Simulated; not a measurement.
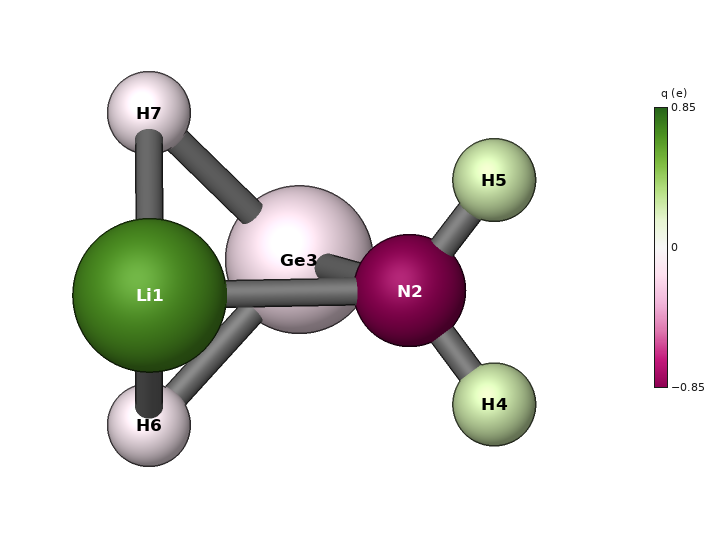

Atoms are coloured by their Mulliken charges. The geometry was computed by an optimisation with PBE0-D4/def2-TZVP. No frequency run is at hand to confirm it as a minimum. Level of theory: RKS PBE0-D4/def2-TZVP.

List the Mulliken charges.

| atom | value (e) |
| --- | --- |
| Li1 | 0.68 |
| N2 | −0.84 |
| Ge3 | −0.14 |
| H4 | 0.25 |
| H5 | 0.25 |
| H6 | −0.09 |
| H7 | −0.09 |

Mulliken values depend strongly on the basis set and can even reverse the polarity of a bond.

Time and hardware: the PBE0-D4/def2-TZVP run behind this (7 atoms in its input) took 15 s (wall time) on 2 threads of Arm Neoverse V1. The host was shared, so the time is rough. The program was a development build.
